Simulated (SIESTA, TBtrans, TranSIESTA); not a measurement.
# 1 layer of graphene between Cu(111) leads, 3.2 Å off each face: electron transport, first of a series, part 4 of 4

Aim: the trend of the conductance over a series that starts from 1 layer of graphene between Cu(111) leads, 3.2 Å off each face. The current runs along the third cell vector; the first and last atoms are layers of the leads.

SIESTA 5.4.2, TranSIESTA 5.4.2 and TBtrans 5.4.2; PBE, numerical atomic orbitals (SZP), PseudoDojo norm-conserving files converted to PSML; Green functions with half-infinite leads (the session's first sound run).

So far, conductance (G₀): step 4 (T(E) at 0 V, 15 atoms, case layers 1) 0.0281; step 6 (18 atoms, case layers 2) 8.3e-4; step 8 (19 atoms, case layers 3) 2.3e-5.

In doubt: a PseudoDojo file used here is known to give poor structures and forces (steps 4, 6, 8, 10, 11, 12), which bears on pressures, cells, forces and phonons.

## 10. Transmission at zero bias, 22 atoms, case layers 4

This step: PBE, numerical atomic orbitals (SZP), PseudoDojo norm-conserving files converted to PSML; open system by non-equilibrium Green functions (TBtrans 5.4.2).

File TBT.fdf:

```
TS.Voltage 0 eV
%block TBT.k
  20 0 0 0.0
  0 20 0 0.0
  0 0 1 0.0
%endblock TBT.k
%block TBT.Contour.line
  from -1.02 eV to 1.02 eV
  delta 0.04 eV
  method mid-rule
%endblock TBT.Contour.line
TBT.T.Bulk true
TBT.DOS.Gf true
TBT.T.Eig 0
TBT.Elecs.Eta 0.0001 eV
%include DEV.fdf
```

On the command line:

```console
$ OMP_NUM_THREADS=1 mpirun -n 4 tbtrans TBT.fdf > s3.tbt0.out
```

Log:

```text
[set-up: chosen lines alone; mixer, timer, moment and ruler lines and repeats of a warning are left out throughout]
                           *  WELCOME TO TBtrans  *
reinit: Reading from file TBT.fdf
reinit: System Label: DEV
tbt: Number of transport k-points = 202
tbt: Electronic temperature (reference)             =  300.0000 K
tbt: No applied bias
tbt:           >> Electrodes <<
tbt: >> Left
tbt:   Chemical shift                               =    0.000000 eV
tbt:   Electronic temperature                       =  300.000000 K
[...]
tbt:   Electronic temperature                       =  300.000000 K
tbt:   Electrode self-energy imaginary Eta          =  0.1000E-03 eV
ts:              >> TBtrans contour <<
 Left principal cell is perfect!
 Right principal cell is perfect!
Region (16): [A]-device
  [ 4 -- 19 ]
  [ 1 -- 3 ]
  [ 4 -- 6 ]
  [ 20 -- 22 ]
  [ 17 -- 19 ]
Region (7): [TRI] device region
tbt: [memory] sum of electrode and sparse: 3.994 MB
tbt: Estimated file size of DEV.TBT.nc: 10.111 MB
[...]
Currents (ensure entire Fermi function window):
Left -> Right, V [V] / I [A]:  0.00000     V /  0.00000     A
Left -> Right, V [V] / P [W]:  0.00000     V /  0.00000     W
```

It took 23 s on 4 MPI ranks of Arm Neoverse V2, shared host; peak memory 0.2 GiB.

One spin. Transmission against energy, zero at the Fermi level:

| energy (eV) | transmission |
| --- | --- |
| -1.000 | 6.4e-7 |
| -0.800 | 6.0e-7 |
| -0.600 | 5.6e-7 |
| -0.400 | 5.5e-7 |
| -0.200 | 6.2e-7 |
| 0.000 | 8.8e-7 |
| 0.200 | 2.6e-6 |
| 0.400 | 2.4e-5 |
| 0.600 | 0.00957 |
| 0.720 | 0.0246 |
| 0.800 | 0.00123 |
| 1.000 | 0.0182 |

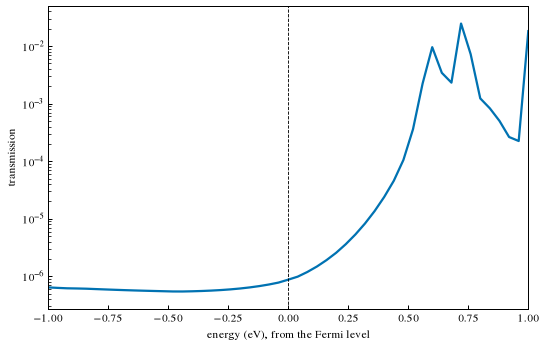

Transmission, plotted against energy.

The conductance is 9.0e-7 G0, 3.2e-5 times that of the case layers 1. The thermopower is negative, since T(E) rises through the Fermi level. Per area that is a resistance of 820 Ω µm².

## 11. The junction at zero bias, 23 atoms, case layers 5

This step: PBE, numerical atomic orbitals (SZP), PseudoDojo norm-conserving files converted to PSML; open system by non-equilibrium Green functions (TranSIESTA 5.4.2).

System of this step: 5 layers of graphene between Cu(111) leads, 3.2 Å off each face. The cell holds 23 atoms: 13 Cu and 10 C. Its edges and angles: a = 2.574 Å, b = 2.574 Å, c = 44.939 Å, α = 90.0°, β = 90.0°, γ = 60.0°. Regions: left electrode layer, 3 atoms (3 Cu); scattering region, 17 atoms (7 Cu and 10 C); right electrode layer, 3 atoms (3 Cu). The structure's axis is c.

Changed here: layers 5.

File DEV.fdf:

```
SystemLabel DEV
NumberOfAtoms 23
NumberOfSpecies 2
%block ChemicalSpeciesLabel
  1 29 Cu
  2 6 C
%endblock ChemicalSpeciesLabel
LatticeConstant 1.0 Ang
%block LatticeVectors
  2.573869 0.000000 0.000000
  1.286934 2.229036 0.000000
  0.000000 0.000000 44.938660
%endblock LatticeVectors
AtomicCoordinatesFormat Ang
%block AtomicCoordinatesAndAtomicSpecies
  0.000000 0.000000 1.050777 1
  1.286934 0.743012 3.152332 1
  2.573869 1.486024 5.253887 1
  0.000000 0.000000 7.355442 1
  1.286934 0.743012 9.456997 1
  2.573869 1.486024 11.558552 1
  2.573869 1.486024 14.758552 2
  0.000000 0.000000 14.758552 2
  1.286934 0.743012 18.088552 2
  2.573869 1.486024 18.088552 2
  2.573869 1.486024 21.418552 2
  0.000000 0.000000 21.418552 2
  1.286934 0.743012 24.748552 2
  2.573869 1.486024 24.748552 2
  2.573869 1.486024 28.078552 2
  0.000000 0.000000 28.078552 2
  2.573869 1.486024 31.278552 1
  0.000000 0.000000 33.380107 1
  1.286934 0.743012 35.481662 1
  2.573869 1.486024 37.583217 1
  0.000000 0.000000 39.684772 1
  1.286934 0.743012 41.786327 1
  2.573869 1.486024 43.887882 1
%endblock AtomicCoordinatesAndAtomicSpecies
XC.Functional GGA
XC.Authors PBE
PAO.BasisSize SZP
PAO.EnergyShift 0.01 Ry
PAO.SplitNorm 0.15
Mesh.Cutoff 300 Ry
ElectronicTemperature 300 K
Spin non-polarized
MaxSCFIterations 200
SCF.MustConverge true
SCF.DM.Tolerance 0.002
SCF.H.Tolerance 0.03 eV
TS.SCF.DM.Tolerance 0.0001
TS.SCF.H.Tolerance 2.205e-04 Ry
SCF.Mixer.Method Pulay
SCF.Mixer.Weight 0.05
SCF.Mixer.History 10
WriteMullikenPop 1
%block kgrid.MonkhorstPack
  10 0 0 0.0
  0 10 0 0.0
  0 0 2 0.0
%endblock kgrid.MonkhorstPack
%block TS.Elecs
  Left
  Right
%endblock TS.Elecs
%block TS.Elec.Left
  HS ELEC.TSHS
  DM-init bulk
  chemical-potential Left
  semi-inf-direction -A3
  electrode-position 1
  bulk true
  Eta 0.0001 eV
  Out-of-core true
  tbt.Out-of-core false
%endblock TS.Elec.Left
%block TS.Elec.Right
  HS ELEC.TSHS
  DM-init bulk
  chemical-potential Right
  semi-inf-direction +A3
  electrode-position end -1
  bulk true
  Eta 0.0001 eV
  Out-of-core true
  tbt.Out-of-core false
%endblock TS.Elec.Right
%block TS.ChemPots
  Left
  Right
%endblock TS.ChemPots
%block TS.ChemPot.Left
  mu V/2
  contour.eq
    begin
      C-Left
      T-Left
    end
%endblock TS.ChemPot.Left
%block TS.Contour.C-Left
  part circle
  from -130.0 eV + V/2 to -10 kT + V/2
  points 40
  method g-legendre
%endblock TS.Contour.C-Left
%block TS.Contour.T-Left
  part tail
  from prev to inf
  points 10
  method g-fermi
%endblock TS.Contour.T-Left
%block TS.ChemPot.Right
  mu -V/2
  contour.eq
    begin
      C-Right
      T-Right
    end
%endblock TS.ChemPot.Right
%block TS.Contour.C-Right
  part circle
  from -130.0 eV - V/2 to -10 kT - V/2
  points 40
  method g-legendre
%endblock TS.Contour.C-Right
%block TS.Contour.T-Right
  part tail
  from prev to inf
  points 10
  method g-fermi
%endblock TS.Contour.T-Right
TS.Elecs.Neglect.Principal true
TS.Contours.Eq.Pole 2.5 eV
%block TS.Contours.nEq
  neq
%endblock TS.Contours.nEq
%block TS.Contour.nEq.neq
  part line
  from -|V|/2 - 5 kT to |V|/2 + 5 kT
  delta 0.02 eV
  method mid-rule
%endblock TS.Contour.nEq.neq
Diag.ParallelOverK true
SaveElectrostaticPotential true
DM.UseSaveDM true
SolutionMethod transiesta
TS.Voltage 0 eV
TS.SCF.dQ.Converge false
TS.Contours.nEq.Eta 0.005 eV
```

On the command line:

```console
$ OMP_NUM_THREADS=1 mpirun -n 4 siesta DEV.fdf > s4.scf0.out
```

Log:

```text
[...]
initatomlists: Number of atoms, orbitals, and projectors:     23   259   314
siesta: k-grid: Number of k-points = 116
ts: Voltage                                         =    0.0000 Volts
Attempting to read DM, EDM from TSDE file... Failed...
Attempting to read DM from file... Failed...
InitMesh: MESH = 24 x 24 x 480 = 276480
[...]
iscf     Eharris(eV)        E_KS(eV)     FreeEng(eV)     dDmax    Ef(eV) dHmax(eV)
[...]
ts-scf:   18   -77395.193756   -77395.192247   -77395.192247  0.000075 -2.802147  0.036907
[...]
ts-scf:   20   -77395.192932   -77395.192876   -77395.192876  0.000015 -2.802147  0.003577
ts-q:   172.620    56.621     0.379    56.621     0.376 -0.502E-02
ts-scf:   21   -77395.192461   -77395.192665   -77395.192665  0.000011 -2.802147  0.000676
[...]
SCF Convergence by DM+H criterion
max |DM_out - DM_in|         :     0.0000112885
max |H_out - H_in|      (eV) :     0.0006757646
     Q(TS) - Q(dev)          :    -0.0050169363
SCF cycle converged after 21 iterations
Total charge                  [Q]  :    286.99498
Excess charge                [dQ]  : -5.01694E-03
siesta:         Total =  -68679.821959
siesta:         Fermi =      -2.802147
Job completed
```

Wall time 2.5 min (4 MPI ranks); peak memory 0.85 GiB.

The potential energy less E_F, planar mean oscillates, so the rows of the table below give means over windows of 5 Å about each position, cut where the curve ends. Its first 14 maxima inside the range that stand out by 2 % of the span (Å: eV): 2.1: 0.232, 4.2: 0.236, 6.3: 0.206, 8.4: 0.265, 10.5: 0.0149, 13.2: 4.09, 16.5: 5.36, 19.8: 5.53, 23.1: 5.52, 26.4: 5.37, 29.6: 4.12, 32.4: -0.0702, 34.5: 0.263, 36.6: 0.142. Its first 14 minima: 1.0: -25.1, 3.2: -25.1, 5.2: -25.2, 7.3: -24.8, 9.5: -25.2, 11.5: -25.2, 14.7: -25.6, 18.2: -25.2, 21.4: -25.7, 24.7: -25.7, 28.1: -26.0, 31.4: -24.5, 33.4: -25.0, 35.4: -24.1.

Electrostatic, planar mean. Table of potential energy less E_F, planar mean by z; means over each step:

| z (Å) | potential energy less E_F, planar mean (eV) |
| --- | --- |
| 0 | -8.26 |
| 5 | -10.7 |
| 10 | -9.48 |
| 15 | -2.05 |
| 20 | -6.60 |
| 25 | -1.59 |
| 30 | -7.31 |
| 35 | -9.72 |
| 40 | -10.4 |

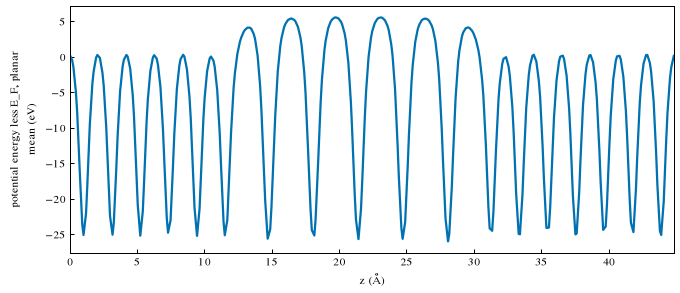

Potential energy less E_F, planar mean against z.

The open region is not held to a fixed charge; it ends 0.0050 electron under neutrality, which is small.

## 12. T(E) at 0 V, 23 atoms, case layers 5

This step: PBE, numerical atomic orbitals (SZP), PseudoDojo norm-conserving files converted to PSML; open system by non-equilibrium Green functions (TBtrans 5.4.2).

TBT.fdf is that of step 10.

On the command line:

```console
$ OMP_NUM_THREADS=1 mpirun -n 4 tbtrans TBT.fdf > s4.tbt0.out
```

Log:

```text
[set-up: chosen lines alone; mixer, timer, moment and ruler lines and repeats of a warning are left out throughout]
                           *  WELCOME TO TBtrans  *
reinit: Reading from file TBT.fdf
reinit: System Label: DEV
tbt: Number of transport k-points = 202
tbt: Electronic temperature (reference)             =  300.0000 K
tbt: No applied bias
tbt:           >> Electrodes <<
tbt: >> Left
tbt:   Chemical shift                               =    0.000000 eV
tbt:   Electronic temperature                       =  300.000000 K
[...]
tbt:   Electronic temperature                       =  300.000000 K
tbt:   Electrode self-energy imaginary Eta          =  0.1000E-03 eV
ts:              >> TBtrans contour <<
 Left principal cell is perfect!
 Right principal cell is perfect!
Region (17): [A]-device
  [ 4 -- 20 ]
  [ 1 -- 3 ]
  [ 4 -- 6 ]
  [ 21 -- 23 ]
  [ 18 -- 20 ]
Region (6): [TRI] device region
tbt: [memory] sum of electrode and sparse: 4.111 MB
tbt: Estimated file size of DEV.TBT.nc: 10.307 MB
[...]
Currents (ensure entire Fermi function window):
Left -> Right, V [V] / I [A]:  0.00000     V /  0.00000     A
Left -> Right, V [V] / P [W]:  0.00000     V /  0.00000     W
```

Run time: 23 s. Hardware: 4 MPI ranks; peak memory 0.21 GiB.

One spin. Table of transmission by energy, zero at the Fermi level:

| energy (eV) | transmission |
| --- | --- |
| -1.000 | 2.0e-8 |
| -0.840 | 1.9e-8 |
| -0.680 | 1.7e-8 |
| -0.520 | 1.6e-8 |
| -0.400 | 1.5e-8 |
| -0.240 | 1.5e-8 |
| -0.080 | 1.5e-8 |
| 0.000 | 8.6e-8 |
| 0.080 | 1.6e-8 |
| 0.240 | 2.5e-8 |
| 0.400 | 1.4e-7 |
| 0.520 | 6.4e-6 |
| 0.600 | 6.6e-4 |
| 0.680 | 3.5e-4 |
| 0.720 | 0.00249 |
| 0.840 | 2.5e-4 |
| 1.000 | 0.00189 |

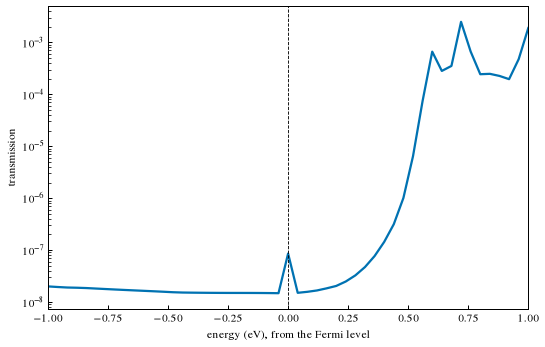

Transmission, plotted against energy.

The conductance is 3.3e-8 G0, 1.2e-6 times that of the case layers 1. That is a thermal mean; T at the Fermi level itself gives 8.6e-8 G0, and T(E) is not smooth near it. One point of the energy grid, at -0.00 eV, carries about 77 % of the thermally weighted sum, so the grid doesn't resolve T(E) there and the value is uncertain. A single transverse k-point gives 83 % of T at the Fermi level, so the value hangs on the mesh. Per area that is a resistance of 22120 Ω µm².

## 13. Side by side

The runs compared:

| case | conductance (G₀) |
| --- | --- |
| layers 1 | 0.02807 |
| layers 2 | 8.29e-4 |
| layers 3 | 2.35e-5 |
| layers 4 | 9.03e-7 |
| layers 5 | 3.35e-8 |

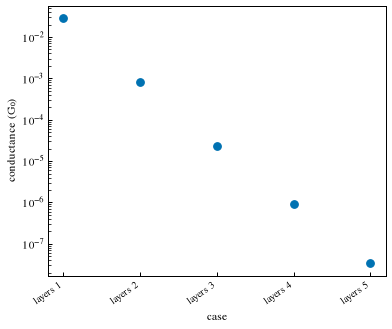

The series as plots.

The runs together. Transmission against energy, zero at the Fermi level:

| energy (eV) | layers 1 | layers 2 | layers 3 | layers 4 | layers 5 |
| --- | --- | --- | --- | --- | --- |
| -1.000 | 0.0226 | 6.7e-4 | 2.1e-5 | 6.4e-7 | 2.0e-8 |
| -0.800 | 0.0232 | 6.7e-4 | 2.0e-5 | 6.0e-7 | 1.8e-8 |
| -0.600 | 0.0238 | 6.7e-4 | 1.9e-5 | 5.6e-7 | 1.6e-8 |
| -0.400 | 0.0244 | 6.8e-4 | 1.9e-5 | 5.5e-7 | 1.5e-8 |
| -0.200 | 0.0262 | 7.3e-4 | 2.1e-5 | 6.2e-7 | 1.5e-8 |
| 0.000 | 0.0278 | 8.2e-4 | 2.3e-5 | 8.8e-7 | 8.6e-8 |
| 0.200 | 0.0335 | 0.00114 | 3.7e-5 | 2.6e-6 | 2.0e-8 |
| 0.400 | 0.0572 | 0.00316 | 1.4e-4 | 2.4e-5 | 1.4e-7 |
| 0.600 | 0.0769 | 0.0411 | 0.00596 | 0.00957 | 6.6e-4 |
| 0.680 | 0.109 | 0.0809 | 0.0323 | 0.00232 | 3.5e-4 |
| 0.720 | 0.0864 | 0.0729 | 0.0133 | 0.0246 | 0.00249 |
| 0.800 | 0.0837 | 0.0745 | 0.00711 | 0.00123 | 2.4e-4 |
| 0.960 | 0.0968 | 0.0981 | 0.00881 | 2.2e-4 | 4.8e-4 |
| 1.000 | 0.0962 | 0.0719 | 0.0189 | 0.0182 | 0.00189 |

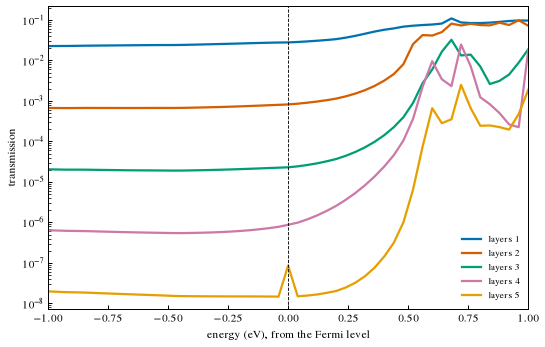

Transmission, plotted against energy.

## 14. The series

This step: conductance over a series of junctions (SIESTA post-processed).

The members are gathered to read the trend.

Table of conductance by layers:

| layers | conductance (G0 = 2e²/h, a cell) |
| --- | --- |
| 1.00 | 0.0281 |
| 2.00 | 8.3e-4 |
| 3.00 | 2.3e-5 |
| 4.00 | 9.0e-7 |
| 5.00 | 3.3e-8 |

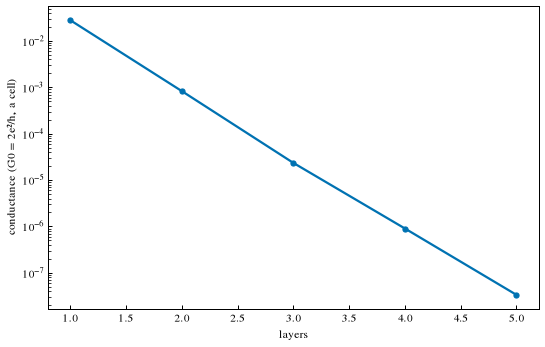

Conductance, plotted against layers.

## 15. Results

```yaml
conductance_layers_1: 0.0281 G₀
conductance_layers_5: 3.3e-8 G₀
```

In words: The conductance goes from 0.0281 to 3.3e-8 G0 as the number of layers goes from 1 to 5, falling at every step. Narrow spikes of T(E) on this mesh rule some members, so no decay constant is fitted. In the case layers 1 the junction passes 3.5 % of what the lead's channels allow. The geometry stands as built, unrelaxed. In the case layers 5 T(E) doesn't run one way near the Fermi level; it lies from 1.5e-8 to 8.6e-8 within 0.08 eV. The transverse mesh and the energy step were not refined, so the conductance is not shown to be converged. TranSIESTA warns that the electrodes have fewer than the 20 k-points along the current that it recommends. The spacings between layers are typed values. Of the session's 16 records, 4 are not shown: repeated electrode runs and relaxations, cycles of the same form as earlier ones, some side tests of settings, or summaries that rest on unsound runs.

[Logs are printed without paths, hosts, clocks, repeated set-up lines and the standing remarks that a program may print on its own settings, such as how far it seeks lower states.]

[Hosts, paths, dates, database ids (printed as entryN), source tags and the programs' standing remarks are cut or masked in the printed files.]

[The hand estimate by Mott's formula is printed only where it lies within 25 % of the full integral.]
